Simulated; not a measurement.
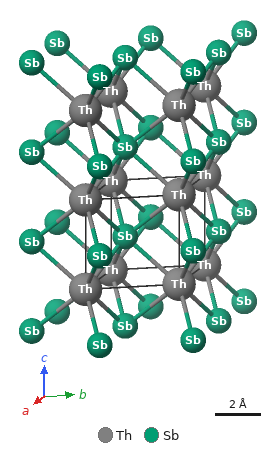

This is the input geometry for a relaxation of a crystal of ThSb (built on the WC type) (coarse preliminary run). A ball-and-stick model of the cell of the calculation, repeated 1 × 1 × 2 with one cell outlined, seen slightly off an axis.

Case: volume 34.307 Å^3/atom.

These are results of an electronic-structure code, DFT PBE, scalar-relativistic, plane waves, PAW, not measurements.

Input file:
```yaml
crystal:
  lattice:
    - [4.3754721184, 0.0, 0.0]
    - [-2.1877360592, 3.7892700081, 0.0]
    - [0.0, 0.0, 4.1383771971]
  atoms:
    - { symbol: Th, position: [0.0, 0.0, 0.0] }
    - { symbol: Sb, position: [0.6666666667, 0.3333333333, 0.5] }
basis:
  ecutwfc: 420
  ecutrho_ratio: 4
kpoints:
  mp_grid: { grid: [6, 6, 6] }
hamiltonian:
  xc: pbe
scf:
  occupations: { method: gaussian, width: 0.05 }
output:
  forces: true
  stress: true
  eigenvalues: true
relax:
  f_tol: 0.04
  max_steps: 40
  cell: { stress_tol: 0.4, fix: [volume] }
```

Q: Where does the relaxation end?

A: After 1 accepted move (2 points after the start) the energy has fallen by 1.7 meV per cell of the calculation. All forces vanish by symmetry, so only the cell relaxes. Pressure: −3.11 GPa at the start and −3.30 GPa at the end. At 1 point the geometry stayed and the basis and grid were re-selected for the new cell (energy shift of less than 0.05 meV per cell of the calculation at most each time). No atom moves by more than 0.005 Å relative to the cell. The drawn cell changes at constant volume: a = b 4.375 → 4.353 Å (−0.5 %), c 4.138 → 4.180 Å (+1.0 %). The space group stays P-6m2 (No. 187). The run took roughly 14 core-seconds on a shared host.

Step by step:

```
step  E − E(0), meV/atom  pressure, GPa                      note
   0                0.00          -3.11                          
   1               -0.87          -3.30                          
   2               -0.87          -3.30  same geometry, new basis
```

The structure at the end:

```
CELL_PARAMETERS angstrom
4.35346 0.00000 0.00000
-2.17673 3.77021 0.00000
0.00000 0.00000 4.18033
ATOMIC_POSITIONS crystal
Th 0.00000 0.00000 0.00000
Sb 0.66667 0.33333 0.50000
```

After the run, drawn alike:

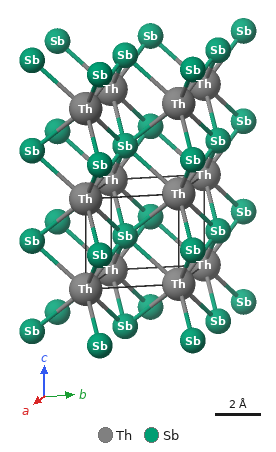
